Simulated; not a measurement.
**PH3 (charge +1): geometry relaxation**

System: PH3, charge +1, multiplicity 2.
Method: r2SCAN/def2-SVP, UKS.

The geometry comes from this level: PBE0-D4/def2-TZVP. Figures and captions count atoms from 1; the log counts them from 0 in places.

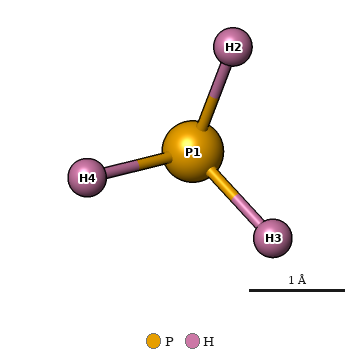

The input geometry (ball-and-stick view, seen on its broad side; atoms are numbered from 1 in the order of the input). Bond lengths as drawn: H–P 1.42 Å.

### Input file
```yaml
crystal:
  periodic: [false, false, false]
  atoms:
    - symbol: P
      position_ang: [0.346000, -0.326500, -0.332800]
    - symbol: H
      position_ang: [0.630900, -0.034000, 1.027000]
    - symbol: H
      position_ang: [-1.005500, -0.663000, -0.057200]
    - symbol: H
      position_ang: [0.028700, 1.023500, -0.636900]
basis:
  gaussian:
    orbitals: def2-SVP
magnetization:
  spin_polarized: true
  initial_magnetization: 1
hamiltonian:
  xc: r2scan
relax: {}
total_charge: 1
```

Run as:
```bash
dft run in.yaml --threads 1 --pin off --max-ram 3480MiB --events-out events.jsonl --progress --plain --runs-dir runs
```

### Log
```
The last accepted step is kept in runs//last_step.txt (removed where the run ends without a failure and the disk answers)
Functional definition: r2SCAN
  name "r2SCAN"
  parameter k0 = 0.174
  parameter k1 = 0.065
  parameter a1 = 4.9479
  exchange = r2scan_x(k0 = k0, k1 = k1, a1 = a1)
  correlation = r2scan_c
381 factors; their error is unknown
mean field evaluation 1: about -9321.9949 eV, gradient 1.2e1 eV
mean field evaluation 2: about -9322.7346 eV, gradient 7.0e0 eV
mean field evaluation 4: about -9323.0727 eV, gradient 4.4e-1 eV
mean field evaluation 8: about -9323.0694 eV, gradient 3.6e-3 eV
mean field -9323.06943742 eV, -342.6164824217 hartree, gradient 3.7e-5 eV, S^2 0.754123; 0 other end points of the search recorded, 0 dependent functions left out
the calculation of the forces begins
reference -9323.06944423 eV, -342.6164826719 hartree; 9, 8 occupied and 24, 25 virtual orbitals, 381 factors
relax step   1: F+E_penalty+E_count = -9323.06943742 eV  Δ(F+E_penalty+E_count) = +0.000e0 eV  max|allowed force component| = 1.860e0 eV/Å  Δτ_max = 0.0000 Å  (25 SCF iters, accepted)
these checks for a lower state are left out or cut short: starts, cluster_reference, orbital_swaps, neighbouring_geometries, increment
381 factors; their error is unknown
mean field evaluation 16: about -9323.7638 eV, gradient 1.5e-1 eV
mean field -9323.76421905 eV, -342.6420151757 hartree, gradient 2.6e-5 eV, S^2 0.754447; 0 other end points of the search recorded, 0 dependent functions left out
the calculation of the forces begins
reference -9323.76422593 eV, -342.6420154284 hartree; 9, 8 occupied and 24, 25 virtual orbitals, 381 factors
relax step   2: F+E_penalty+E_count = -9323.76421905 eV  Δ(F+E_penalty+E_count) = -6.948e-1 eV  max|allowed force component| = 9.239e-1 eV/Å  Δτ_max = 0.1966 Å  (28 SCF iters, accepted)
these checks for a lower state are left out or cut short: starts, cluster_reference, orbital_swaps, neighbouring_geometries, increment
381 factors; their error is unknown
mean field -9323.85012935 eV, -342.6451723211 hartree, gradient 1.2e-5 eV, S^2 0.755273; 0 other end points of the search recorded, 0 dependent functions left out
the calculation of the forces begins
reference -9323.85013619 eV, -342.6451725722 hartree; 9, 8 occupied and 24, 25 virtual orbitals, 381 factors
relax step   3: F+E_penalty+E_count = -9323.85012935 eV  Δ(F+E_penalty+E_count) = -8.591e-2 eV  max|allowed force component| = 4.150e-1 eV/Å  Δτ_max = 0.0851 Å  (28 SCF iters, accepted)
these checks for a lower state are left out or cut short: starts, cluster_reference, orbital_swaps, neighbouring_geometries, increment
381 factors; their error is unknown
mean field evaluation 32: about -9323.8684 eV, gradient 2.0e-4 eV
mean field -9323.86840164 eV, -342.6458438151 hartree, gradient 1.3e-5 eV, S^2 0.755821; 0 other end points of the search recorded, 0 dependent functions left out
the calculation of the forces begins
reference -9323.86840837 eV, -342.6458440627 hartree; 9, 8 occupied and 24, 25 virtual orbitals, 381 factors
relax step   4: F+E_penalty+E_count = -9323.86840164 eV  Δ(F+E_penalty+E_count) = -1.827e-2 eV  max|allowed force component| = 7.791e-2 eV/Å  Δτ_max = 0.0454 Å  (28 SCF iters, accepted)
these checks for a lower state are left out or cut short: starts, cluster_reference, orbital_swaps, neighbouring_geometries, increment
381 factors; their error is unknown
mean field -9323.86917710 eV, -342.6458723129 hartree, gradient 7.6e-6 eV, S^2 0.755659; 0 other end points of the search recorded, 0 dependent functions left out
the calculation of the forces begins
reference -9323.86918383 eV, -342.6458725602 hartree; 9, 8 occupied and 24, 25 virtual orbitals, 381 factors
relax step   5: F+E_penalty+E_count = -9323.86917710 eV  Δ(F+E_penalty+E_count) = -7.755e-4 eV  max|allowed force component| = 8.331e-3 eV/Å  Δτ_max = 0.0096 Å  (28 SCF iters, accepted)
```

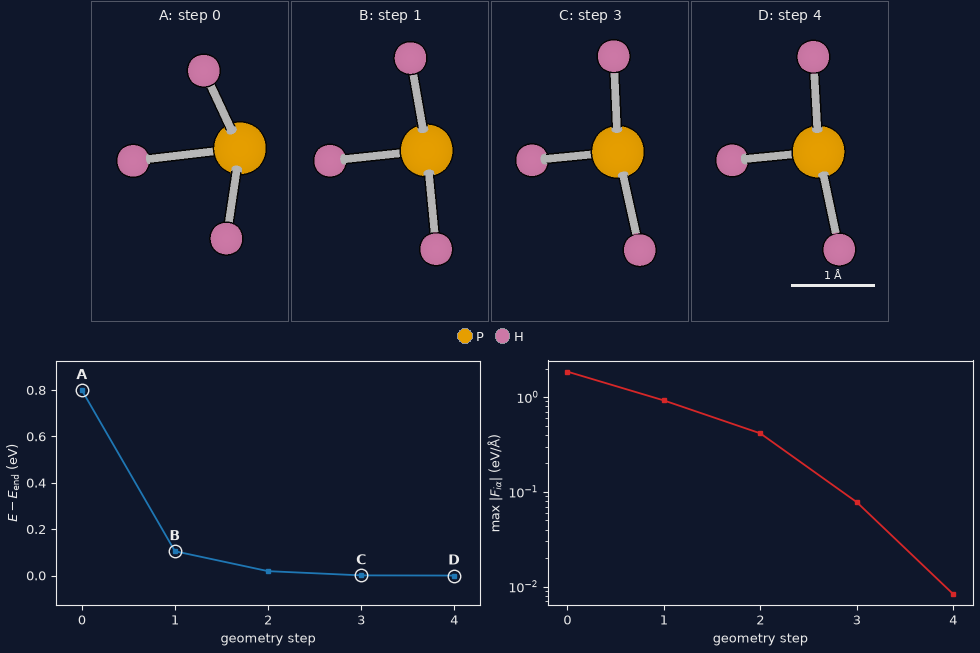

Frames of the relaxation (ball-and-stick view, seen at a tilt) above the curves, on which the letters mark them (the first geometry is step 0 here and step 1 in the log).

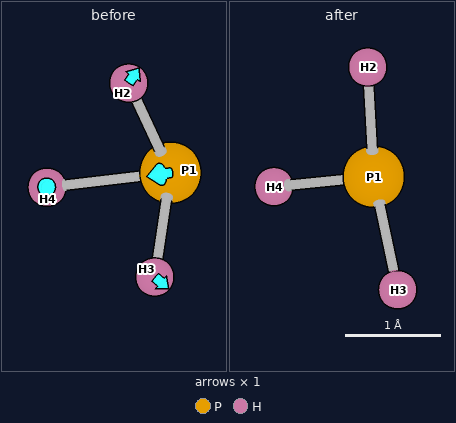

Before (left) and after (right) the relaxation, at one scale (ball-and-stick view, seen at a tilt). The teal arrows give the displacements, at true length. After 4 geometry steps the energy has fallen by 0.800 eV. The largest force component goes from 1.9 to 0.0083 eV/Å. P1 moves most after the best rigid fit: 0.32 Å. By element the largest moves are P 0.32 Å, H 0.21 Å. Distances before and after: P1–H2 1.420 → 1.411 Å. Among the angles that change: H2–P1–H3 93.1° → 114.0°. (Atoms are counted from 1 in the order of the input.)

```
381 factors; their error is unknown
mean field -9323.86917710 eV, -342.6458723129 hartree, gradient 7.6e-6 eV, S^2 0.755659; 1 other end points of the search recorded, 0 dependent functions left out
the calculation of the forces begins
reference -9323.86918383 eV, -342.6458725602 hartree; 9, 8 occupied and 24, 25 virtual orbitals, 381 factors
Total energy: -9323.86918383 eV, -342.6458725602 hartree
Atom 0 at     0.156821    -0.147984    -0.150779 Å, force    -0.007936     0.007488     0.007615 eV/Å
Atom 1 at     0.804570    -0.114635     1.102046 Å, force     0.008297    -0.003575     0.004401 eV/Å
Atom 2 at    -1.074332    -0.836794    -0.142859 Å, force    -0.004091    -0.008331    -0.003818 eV/Å
Atom 3 at     0.113041     1.099412    -0.808308 Å, force     0.003730     0.004419    -0.008199 eV/Å
Dipole moment:    -0.050724     0.047874     0.048789 e Å
```

### Trajectory as extended XYZ (Å, eV, eV/Å), 5 frames, from step=1 to step=5
```
4
Properties=species:S:1:pos:R:3:forces:R:3 step=1 energy=-9323.06944
P     0.3460   -0.3265   -0.3328   -1.8603   1.7551   1.7903
H     0.6309   -0.0340    1.0270    1.1435  -0.6853   0.0454
H    -1.0055   -0.6630   -0.0572   -0.0040  -1.1260  -0.7149
H     0.0287    1.0235   -0.6369    0.7207   0.0562  -1.1208
4
Properties=species:S:1:pos:R:3:forces:R:3 step=2 energy=-9323.76422
P     0.2288   -0.2159   -0.2200   -0.9239   0.8719   0.8890
H     0.7729   -0.0905    1.1157   -0.0151  -0.2288  -0.6931
H    -1.0892   -0.8062   -0.1180    0.6934   0.0435  -0.2235
H     0.0876    1.1127   -0.7775    0.2456  -0.6866   0.0275
4
Properties=species:S:1:pos:R:3:forces:R:3 step=3 energy=-9323.85013
P     0.1781   -0.1681   -0.1713   -0.3307   0.3121   0.3180
H     0.8036   -0.1091    1.1164   -0.1415  -0.0559  -0.4150
H    -1.0887   -0.8364   -0.1374    0.4106   0.1564  -0.0493
H     0.1071    1.1136   -0.8076    0.0616  -0.4126   0.1463
4
Properties=species:S:1:pos:R:3:forces:R:3 step=4 energy=-9323.86840
P     0.1511   -0.1426   -0.1453   -0.0126   0.0118   0.0121
H     0.8113   -0.1174    1.1061   -0.0560   0.0076  -0.0779
H    -1.0781   -0.8435   -0.1458    0.0760   0.0583   0.0095
H     0.1159    1.1035   -0.8149   -0.0074  -0.0777   0.0563
4
Properties=species:S:1:pos:R:3:forces:R:3 step=5 energy=-9323.86918
P     0.1568   -0.1480   -0.1508   -0.0079   0.0075   0.0076
H     0.8046   -0.1146    1.1020    0.0083  -0.0036   0.0044
H    -1.0743   -0.8368   -0.1429   -0.0041  -0.0083  -0.0038
H     0.1130    1.0994   -0.8083    0.0037   0.0044  -0.0082
```

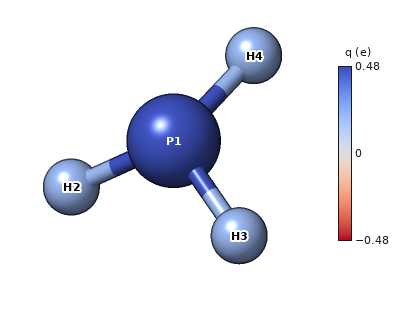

Mulliken charges, as the colour of each atom (ball-and-stick view, seen at a tilt; atoms are numbered from 1 in the order of the input). By element: P +0.46 and H +0.18 e.

### Results in brief

- outcome: converged
- total energy: −342.645873 hartree
- basis functions: 33
- largest force: 0.013 eV/Å
- ⟨S²⟩: 0.756
- SCF solution under orbital rotations: stable
- hardware: 1 thread of Arm Neoverse V1, 24 GiB of memory available, shared host
- wall time: 7.5 s
- peak memory: 0.11 GiB
